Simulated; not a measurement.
# What other settings do to the phonons of (SiC)1(AlN)2 [001] superlattice, started as zinc blende

Which inputs matter for the phonons of (SiC)1(AlN)2 [001] superlattice, started as zinc blende, and which break the run?

Main program and level: unnamed code; DFT LDA, scalar-relativistic, plane waves, PAW.

The structure was built from a prototype and need not be the compound's stable phase.

### 1. Starting point

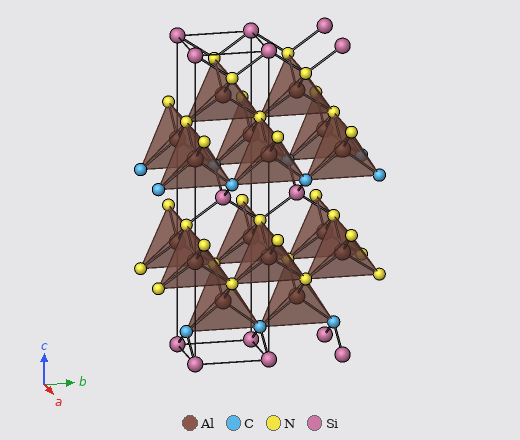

The starting structure, seen slightly off an axis (aluminium brown, carbon blue, nitrogen yellow, silicon pink). 1×2×1 cells are drawn. This picture shows the conventional cell, with its axes. Some periodic images of atoms are drawn too.

### 2. Zone-centre response

The cell comes from relaxations at this level that are not shown. The zone centre is the only wavevector solved here; it holds the modes that light can see, as far as symmetry allows. The response to a homogeneous field gives the Born charges and the dielectric tensor, and its change with displacement the Raman tensors.

input.yaml

```yaml
crystal:
  lattice:
    - [2.1711840807, 2.1711840807, 0.0]
    - [-2.1730431919, 2.1730431919, 0.0]
    - [2.1721136363, -0.0009295556, 6.5071300184]
  atoms:
    - { symbol: Al, position: [0.3335886402, 0.6664113598, 0.3328227195] }
    - { symbol: Al, position: [0.6664064619, 0.3335935381, 0.6671870761] }
    - { symbol: C, position: [0.425172233, 0.074827767, 0.149655534] }
    - { symbol: "N", position: [0.7459569897, 0.7540430103, 0.5080860206] }
    - { symbol: "N", position: [0.0803050186, 0.4196949814, 0.8393899628] }
    - { symbol: Si, position: [-0.0014293435, 0.0014293435, 0.002858687] }
kpoints:
  mp_grid: { grid: [8, 8, 8] }
hamiltonian:
  xc: lda
scf:
  occupations: { method: fixed }
output:
  eigenvalues: true
phonons:
  method: dfpt
  dielectric: true
  rigid_motions: translations
  raman: true
```

The run is started by

```bash
$ dft run input.yaml --threads 8 --pin off --max-ram 14336MiB --backend cpu --events-out ev --progress --plain --runs-dir out
```

Numbers of over 12 decimals in the logs are rounded to 6 here.

The log of the run:

```text
Warning: crystal.symmetry: narrowed to the stabiliser of the run's FFT grids — unitary ops 4 → 1. A phonons.method: dfpt run fills in the rows of the dynamical matrix that it does not solve by its symmetry operations, which is exact only for operations that map its FFT grids onto themselves: filled in by any other, the frequencies could depend on the order in which like atoms are typed, or, by more than the grids' own error, on where the crystal sits among the grids' points. Excluded: 3 operations. The run can therefore solve more perturbations, solve them on more k-points, or both, and cost more. [rest of the remark cut]
Engine: dft, x86_64-unknown-linux-gnu
Pseudopotentials: kind: paw
Pseudopotential: Al, paw, valence charge 3, recommended cutoff 420 eV (normal), Al.paw
Pseudopotential: C, paw, valence charge 4, recommended cutoff 420 eV (normal), C.paw
Pseudopotential: N, paw, valence charge 5, recommended cutoff 420 eV (normal), N.paw
Pseudopotential: Si, paw, valence charge 4, recommended cutoff 420 eV (normal), Si.paw
Functional definition: SPW92
  exchange = slater_x
  correlation = pw_c
Crystal: 6 atoms, lattice volume = 61.402 Å³
Basis set: ecut = 420 eV, 1209 PW (Γ), exchange–correlation on 48×48×96 points (8 copies of the dense FFT grid, shifted against one another)
Bands: 18, of which v1, the nominal top of the filled ones, is band 12 counted from 1 (11 counted from 0)
Symmetry: 4 space group operations
k-points: 260 of 512 (irreducible under 1 space group operation, time reversal used)
Non-local potential: Al, projectors of the file, l = 0: 2, l = 1: 2, l = 2: 1
Non-local potential: C, projectors of the file, l = 0: 2, l = 1: 2, l = 2: 1
Non-local potential: N, projectors of the file, l = 0: 2, l = 1: 2, l = 2: 1
Non-local potential: Si, projectors of the file, l = 0: 2, l = 1: 2, l = 2: 2
PAW form: soft (Blöchl's): semilocal exchange-correlation on the pseudo side does not see the compensation charge
PAW frozen core: Al, regenerated for the run's functional, and the local potential with it (the file was generated under x = pbe(κ = 0.804, μ = 0.219515), c = pbe(β = 0.066725))
PAW frozen core: C, regenerated for the run's functional, and the local potential with it (the file was generated under x = pbe(κ = 0.804, μ = 0.219515), c = pbe(β = 0.066725))
PAW frozen core: N, regenerated for the run's functional, and the local potential with it (the file was generated under x = pbe(κ = 0.804, μ = 0.219515), c = pbe(β = 0.066725))
PAW frozen core: Si, regenerated for the run's functional, and the local potential with it (the file was generated under x = pbe(κ = 0.804, μ = 0.219515), c = pbe(β = 0.066725))
PAW one-centre angular grid: Al, 110 points (default); XC on 64 Gauss nodes
PAW one-centre angular grid: C, 110 points (default); XC on 64 Gauss nodes
PAW one-centre angular grid: N, 110 points (default); XC on 64 Gauss nodes
PAW one-centre angular grid: Si, 110 points (default); XC on 64 Gauss nodes
Initial density: superposition of atomic densities (neutral atoms: chi_scale 0, normalization atom), corrected by the library's trained network
Initial wavefunctions: pseudopotential atomic-orbital guess
Functional: x = slater, c = lda
SCF iter   1: F=—  HF=-2631.118749 eV  |F-HF|=—  |Δ(HF+E_count)|=         —  Δρ=8.42e-3  dr2=5.22e-2  ethr=1.77e-3  ⟨swp⟩=4.0  Hψ=22748  notcnv=0  defer=1004
preconditioner: auto → none  [insulator: Δε(μ)=0.848 eV  Ē_g=12.657 eV  n_scr=12 (ndim 8)  ℏωp=23.2 eV  f_vac=0.000  ε∞_Penn≈4.4]
SCF iter   2: F=—  HF=-2631.108126 eV  |F-HF|=—  |Δ(HF+E_count)|=   1.06e-2  Δρ=5.55e-3  dr2=1.66e-2  ethr=2.18e-4  ⟨swp⟩=2.3  Hψ=9919  notcnv=0  defer=1040
SCF iter   3: F=—  HF=-2631.103955 eV  |F-HF|=—  |Δ(HF+E_count)|=   4.17e-3  Δρ=1.88e-3  dr2=1.32e-3  ethr=6.93e-5  ⟨swp⟩=2.1  Hψ=7177  notcnv=0  defer=1040
SCF iter   4: F=—  HF=-2631.103620 eV  |F-HF|=—  |Δ(HF+E_count)|=   3.35e-4  Δρ=7.61e-4  dr2=2.81e-4  ethr=5.51e-6  ⟨swp⟩=2.5  Hψ=6955  notcnv=0  defer=1040
SCF iter   5: F=—  HF=-2631.103547 eV  |F-HF|=—  |Δ(HF+E_count)|=   7.31e-5  Δρ=1.36e-4  dr2=1.22e-5  ethr=1.17e-6  ⟨swp⟩=2.5  Hψ=6509  notcnv=0  defer=727
SCF iter   6: F=—  HF=-2631.103545 eV  |F-HF|=—  |Δ(HF+E_count)|=   1.81e-6  Δρ=4.96e-5  dr2=1.29e-6  ethr=5.07e-8  ⟨swp⟩=2.4  Hψ=6459  notcnv=0  defer=439
SCF iter   7: F=—  HF=-2631.103545 eV  |F-HF|=—  |Δ(HF+E_count)|=   9.26e-7  Δρ=1.81e-5  dr2=1.12e-7  ethr=5.38e-9  ⟨swp⟩=2.2  Hψ=7245  notcnv=0  defer=432
SCF iter   8: F=—  HF=-2631.103545 eV  |F-HF|=—  |Δ(HF+E_count)|=   2.13e-9  Δρ=4.45e-6  dr2=6.16e-9  ethr=4.67e-10  ⟨swp⟩=2.0  Hψ=7013  notcnv=0  defer=432
SCF iter   9: F=—  HF=-2631.103545 eV  |F-HF|=—  |Δ(HF+E_count)|=  6.62e-10  Δρ=9.00e-7  dr2=4.84e-10  ethr=2.57e-11  ⟨swp⟩=2.8  Hψ=7780  notcnv=0  defer=432
SCF iter  10: F=-2631.103545 eV  HF=-2631.103545 eV  |F-HF|=4.32e-11  |Δ(HF+E_count)|=  7.19e-11  Δρ=2.48e-7  dr2=5.65e-11  ethr=1.00e-12  ⟨swp⟩=12.1  Hψ=32862  notcnv=0
SCF 1 converged in 10 iterations: F = -2631.103545 eV  dr2 = 5.65e-11
  greatest PAW one-centre occupation: 0.782 electrons in one spin orbital (limit 2), on the N atom at site 3 (counted from 0), in its partial waves of l = 0
NSCF: frozen V_eff on 4 k-points
DFPT response loops at Γ: preconditioner auto → Resta (q_TF=auto, 2.333 Å⁻¹)  ε∞=8.6 (no band partly filled); β = 1.00, the filter's whole step (`scf.mixing.beta` (0.50) is not read by the response loops at its default; to damp them type it under 1.00, their step now; it binds the ground state too); Broyden in place of MSR1
── the response to a field inside a basis, on 12×12×8 k-points: an SCF that follows is theirs, and a resumed run solves both again ──
Bands: 13, of which v1, the nominal top of the filled ones, is band 12 counted from 1 (11 counted from 0)
k-points: 576 of 1152 (irreducible under 1 space group operation, time reversal used)
Initial density: handed on by an earlier stage of this run
Initial wavefunctions: pseudopotential atomic-orbital guess (no wavefunctions were taken with the density)
Eigensolver: Dense (576 Hₖ)
SCF iter   1: F=—  HF=-2631.106586 eV  |F-HF|=—  |Δ(HF+E_count)|=         —  Δρ=3.89e-4  dr2=1.61e-5  ethr=1.00e-1
preconditioner: auto → none  [insulator: Δε(μ)=1.110 eV  Ē_g=10.081 eV  n_scr=12 (ndim 8)  ℏωp=23.2 eV  f_vac=0.000  ε∞_Penn≈6.3]
SCF iter   2: F=—  HF=-2631.106585 eV  |F-HF|=—  |Δ(HF+E_count)|=   9.42e-7  Δρ=1.84e-4  dr2=5.16e-6  ethr=6.70e-8
SCF iter   3: F=—  HF=-2631.106585 eV  |F-HF|=—  |Δ(HF+E_count)|=   5.27e-7  Δρ=8.39e-5  dr2=2.60e-6  ethr=2.15e-8
SCF iter   4: F=—  HF=-2631.106585 eV  |F-HF|=—  |Δ(HF+E_count)|=   4.44e-7  Δρ=1.49e-5  dr2=2.53e-7  ethr=1.08e-8
SCF iter   5: F=—  HF=-2631.106585 eV  |F-HF|=—  |Δ(HF+E_count)|=   5.93e-8  Δρ=4.88e-6  dr2=6.02e-9  ethr=1.05e-9
SCF iter   6: F=—  HF=-2631.106585 eV  |F-HF|=—  |Δ(HF+E_count)|=   1.49e-9  Δρ=2.73e-6  dr2=7.11e-9  ethr=2.51e-11
SCF iter   7: F=-2631.106585 eV  HF=-2631.106585 eV  |F-HF|=7.28e-12  |Δ(HF+E_count)|=   1.58e-9  Δρ=2.42e-7  dr2=2.03e-11  ethr=2.51e-11
SCF 1 converged in 7 iterations: F = -2631.106585 eV  dr2 = 2.03e-11
DFPT response loops at Γ: preconditioner auto → Resta (q_TF=auto, 2.333 Å⁻¹)  ε∞=7.4 (no band partly filled); β = 1.00, the filter's whole step (`scf.mixing.beta` (0.50) is not read by the response loops at its default; to damp them type it under 1.00, their step now; it binds the ground state too); Broyden in place of MSR1
DFPT response loops at Γ: mixed as the last ones told, above
WARN: field response: ε∞ stands inside a basis, on 12×12×8 points; the force constants stand on the 8×8×8 k-mesh, whose period is 13.23 times the interband length at k = (0.0000, 0.0000, -0.5000), direct gap 1.518 eV, under 14: take them and everything formed from them as unconverged, and compare with a denser kpoints.mp_grid
SCF converged after 10 iterations
Free energy (F): -2631.103545 eV
Harris-Foulkes:  -2631.103545 eV  (|F-HF|=4.32e-11)
Internal energy: -2631.103545 eV  (E = F + TS)
E sigma→0 (E₀):  -2631.103545 eV
Fermi energy:    9.305678 eV
--- Per-component energies (eV) ---
  E_band       = 56.112750
  E_kinetic    = 455.902424
  E_local      = -563.083414  (includes V_loc(G=0)·N_el)
  E_nonlocal   = 169.293678
  E_hartree    = 189.620714
  E_xc         = -306.379652
  E_vxc        = -325.147293  (∫ρ·V_xc dr)
  E_paw        = -1702.238644  (= ΣΔE_a)
  E_vpaw       = -60.094234  (= ΣTr[D̂ρ^β])
  E_aug_tail   = 0.000197  (compensation charges beyond the density's cutoff)
  E_ewald      = -874.637532
  E_core_change = 0.418684  (= ΣΔE_core)
  E_smearing   = -0.000000  (= −TS)
  E_closure    = 0.000000  (closes the sum)
  Σ components = -2631.103545   (vs F -2631.103545, Δ=0.00e0)
--- Band table (eV; the first three rows and the last of 260) ---
  k-point 0: bands = [... 8 lower, 6.2090, 7.6889, 7.7111, 8.7516, 10.9757, 11.8747, 13.1745, 14.6025, ... 2 higher]
  k-point 1: bands = [... 8 lower, 6.2576, 7.5216, 7.6749, 8.7311, 10.7617, 12.1437, 13.3642, 14.5874, ... 2 higher]
  k-point 2: bands = [... 8 lower, 6.3809, 7.0904, 7.5787, 8.6812, 10.4362, 12.6279, 13.7540, 14.6320, ... 2 higher]
  k-point 259: bands = [... 8 lower, 4.3991, 4.8331, 5.9482, 6.0734, 10.2602, 12.1949, 12.8966, 14.4836, ... 2 higher]
--- Phonons (Γ-DFPT): 18 representative perturbations + reference, on 260 of 512 k-points (Σ response iterations 54) ---
  ASR residual: 1.962e-4 → 0.000e0 eV/Å²; symmetrization residual: 9.194e-7 eV/Å²
  The last average, over the group as it would stand without the narrowing to the FFT grids, took up to 1.115e-6 eV/Å² of the zone centre's force constants
  ASR residual per site (eV/Å²): 6.06e-5 2.81e-5 3.28e-5 1.26e-4 1.96e-4 3.09e-5
  Γ frequencies (cm⁻¹): 0.00 0.00 0.00 277.27 281.81 316.09 318.03 451.28 473.25 547.62 599.40 668.66 678.30 719.11 731.14 794.65 871.79 892.62
  ε∞ (high-frequency dielectric tensor):
        5.450970     0.078452    -0.000000
        0.078452     5.450970    -0.000000
       -0.000000    -0.000000     5.375809
  ε⁰ (static dielectric tensor: ions relaxed, cell fixed):
       10.077618    -0.508165    -0.000000
       -0.508165    10.077618    -0.000000
       -0.000000    -0.000000     9.422482
  ε⁰ − ε∞ (ionic part):
        4.626648    -0.586618    -0.000000
       -0.586618     4.626648    -0.000000
       -0.000000    -0.000000     4.046673
  softest optical mode at Γ: 277.27 cm⁻¹; the repairs (sum rule, projections) moved no ω² at Γ by more than (2.17 cm⁻¹)²
  Born effective charges Z* (e; rows j = field, columns β = displacement):
    site 0:
         2.39797   -0.00751    0.00000
        -0.00751    2.39797   -0.00000
         0.00000   -0.00000    2.50141
    site 1:
         2.52552   -0.03839    0.00000
        -0.03839    2.52552   -0.00000
         0.00000   -0.00000    3.07435
    site 2:
        -2.85701   -0.27527    0.00000
        -0.27527   -2.85701    0.00000
         0.00000    0.00000   -2.34477
    site 3:
        -2.59740   -0.02506   -0.00000
        -0.02506   -2.59740    0.00000
        -0.00000    0.00000   -2.92549
    site 4:
        -2.72220    0.23381   -0.00000
         0.23381   -2.72220    0.00000
        -0.00000    0.00000   -2.67176
    site 5:
         3.25313    0.11242   -0.00000
         0.11242    3.25313   -0.00000
        -0.00000   -0.00000    2.36626
  Z* charge neutrality: 2.470e-3 e pre-enforcement
  solved inside a basis spanned on kpoints, on 12×12×8 k-points: ε∞ is read to err by 2.4e-2, Z* by 1.6e-2 e (field_mesh: kpoints solves on kpoints); Z* is corrected for what the basis lacks
  Raman tensors (in the event stream and the table raman_tensors.tsv): an entry may err by 2.9e0 Å², one of the second-order susceptibility by 2.3e0 pm/V (basis, points and sum rule); their sum over the sites missed zero by 6.155e-5 Å² ahead of its enforcement
  optical modes at Γ without the LO–TO term, one row a degenerate level:
      ω (cm⁻¹)  modes    IR ((D/Å)²/amu)  static Raman (Å⁴/amu)  depolarisation
        277.27      1             0.0023                 1.4404           0.750
        281.81      1             0.6377                 2.7179           0.750
        316.09      1             0.0515                 0.0827           0.750
        318.03      1             0.0562                 1.8240           0.750
        451.28      1             0.0488                 7.2622           0.086
        473.25      1             0.5191                21.9938           0.060
        547.62      1            25.0107                 8.5491           0.750
        599.40      1            16.9204                 6.7973           0.750
        668.66      1            15.0979                 3.4778           0.750
        678.30      1            50.1727                 6.3683           0.744
        719.11      1             0.3797                 3.7943           0.750
        731.14      1            30.6858                16.8931           0.750
        794.65      1             0.0637                43.5172           0.097
        871.79      1             3.6414                21.1162           0.250
        892.62      1            27.7750                 1.9052           0.750
  optical modes at Γ + LO–TO along q̂ = [1.0000, 0.0000, 0.0000]:
      ω (cm⁻¹)  modes    IR ((D/Å)²/amu)  static Raman (Å⁴/amu)  depolarisation
        277.28      1             0.0021                 1.4425           0.750
        283.57      1             0.3536                 2.3158           0.750
        316.21      1             0.0336                 0.0993           0.750
        318.18      1             0.0340                 1.8397           0.750
        451.28      1             0.0488                 7.2622           0.086
        473.25      1             0.5191                21.9938           0.060
        568.01      1            21.1109                 6.1193           0.750
        623.61      1             2.2585                 3.4750           0.750
        678.30      1            50.1727                 6.3683           0.744
        687.14      1            16.4877                 7.6616           0.750
        719.26      1             0.0070                 5.6142           0.750
        794.65      1             0.0637                43.5172           0.097
        802.20      1            28.3570                17.1558           0.750
        871.79      1             3.6414                21.1162           0.250
        990.23      1            47.9726                29.3881           0.750
  optical modes at Γ + LO–TO along q̂ = [0.0000, 1.0000, 0.0000]:
      ω (cm⁻¹)  modes    IR ((D/Å)²/amu)  static Raman (Å⁴/amu)  depolarisation
        277.28      1             0.0021                 1.4425           0.750
        283.57      1             0.3536                 2.3158           0.750
        316.21      1             0.0336                 0.0993           0.750
        318.18      1             0.0340                 1.8397           0.750
        451.28      1             0.0488                 7.2622           0.086
        473.25      1             0.5191                21.9938           0.060
        568.01      1            21.1109                 6.1193           0.750
        623.61      1             2.2585                 3.4750           0.750
        678.30      1            50.1727                 6.3683           0.744
        687.14      1            16.4877                 7.6616           0.750
        719.26      1             0.0070                 5.6142           0.750
        794.65      1             0.0637                43.5172           0.097
        802.20      1            28.3570                17.1558           0.750
        871.79      1             3.6414                21.1162           0.250
        990.23      1            47.9726                29.3881           0.750
  optical modes at Γ + LO–TO along q̂ = [0.0000, 0.0000, 1.0000]:
      ω (cm⁻¹)  modes    IR ((D/Å)²/amu)  static Raman (Å⁴/amu)  depolarisation
        277.27      1             0.0023                 1.4404           0.750
        281.81      1             0.6377                 2.7179           0.750
        316.09      1             0.0515                 0.0827           0.750
        318.03      1             0.0562                 1.8240           0.750
        451.42      1             0.0080                 6.7706           0.093
        474.72      1             0.0889                22.0187           0.060
        547.62      1            25.0107                 8.5491           0.750
        599.40      1            16.9204                 6.7973           0.750
        668.66      1            15.0979                 3.4778           0.750
        719.11      1             0.3797                 3.7943           0.750
        731.14      1            30.6858                16.8931           0.750
        794.29      1             0.1201                45.5486           0.109
        835.32      1            12.9832                 5.2149           0.347
        892.62      1            27.7750                 1.9052           0.750
        934.45      1            41.2455                48.0748           0.463
```

The job ended after 3.6 min (8 threads of Intel Xeon 6975P-C (Granite Rapids), shared host; peak memory 4.9 GiB).

Reading the cycles: dr2 is the Hartree energy of the density residual (eV), the measure of convergence; HF is the Harris–Foulkes estimate of the energy, which meets the free energy F at convergence.

This step gave:

* gap on the k-mesh: 0.8207 eV
* volume per atom: 10.23 Å³
* sum-rule residual before enforcement: 1.96e-4 eV/Å²
* miss of the charge sum rule: 0.002470 e
* estimated error of the dielectric tensor: 0.02433
* estimated error of the Born charges: 0.01563 e
* point group: mm2
* highest optical mode at the zone centre (no LO-TO term): 892.6 cm⁻¹
* lowest optical zone-centre mode: 277.3 cm⁻¹
* mean high-frequency dielectric constant: 5.426
* largest Born charge (third of the trace): 2.957 e
* mean static dielectric constant: 9.859
* top of the zone-centre spectrum with the field: 990.2 cm⁻¹

(Continued in part 2 of 2.)

[Logs are printed without paths, hosts, clocks, repeated set-up lines and the standing remarks that a program may print on its own settings, such as how far it seeks lower states.]

[Hosts, paths, dates, database ids (printed as entryN), source tags and the programs' standing remarks are cut or masked in the printed files.]
